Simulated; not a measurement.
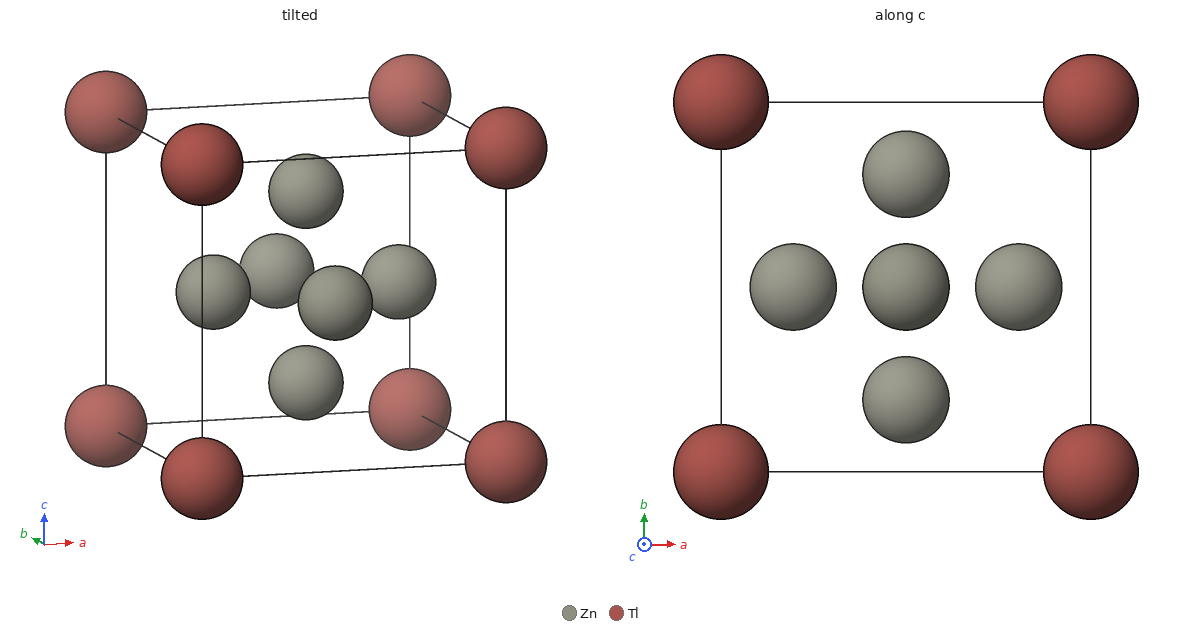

A spheres-only rendering, viewed slightly off an axis and along the c axis. The parallelepiped is the conventional unit cell. Cell: a = 6.04 Å, b = 6.04 Å, c = 6.04 Å, α = 90.00°, β = 90.00°, γ = 90.00°.

The structure comes from a structure type filled with these elements by a generator (whether the compound takes this form wasn't checked). Earlier steps of the study may have refined or changed the cell and positions. It went into a calculation with the program.

### Characterise what is shown.

The material is TlZn$_{6}$. Its lattice is primitive cubic, its space group Pm-3m (No. 221). The cell holds 7 atoms (1 Tl, 6 Zn), Z = 1.

Method used: DFT PBE, scalar-relativistic, plane waves, PAW. It ran with 420 eV cutoff, Brillouin-zone sampling on a 6×6×6 mesh, Gaussian smearing of 0.1 eV, no spin polarisation.

### Does it come out as a metal, or with a gap?

A metal: bands cross the Fermi level.

### State the Bader charges by element.

Tl +0.43 e; Zn -0.07 e.

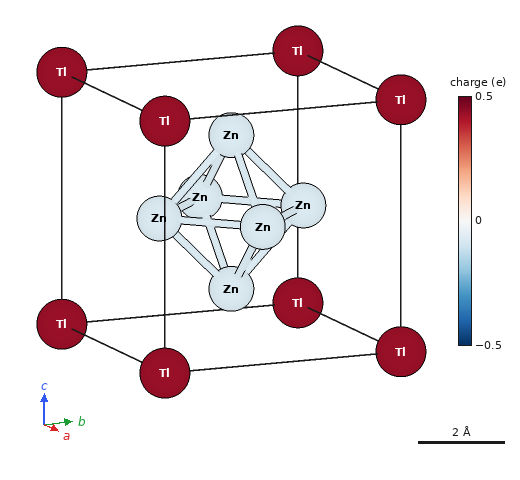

The atoms coloured by those charges. The run's cell of 7 atoms is drawn.

### Can this geometry be taken as optimised?

Yes. The largest force is 0.01 eV/Å. The pressure is 0.0 GPa, close to zero.

Run time: the PBE single point behind this (7 atoms in its input) took 65 s of wall time on one thread of Intel Xeon 6975P-C (Granite Rapids), with a peak memory of 0.91 GiB. Command: `dft run input.yaml --threads 1 --pin off --max-ram 2048MiB --backend cpu --events-out ev --progress --plain --runs-dir out`. The host was shared with other jobs. The program was a development build.
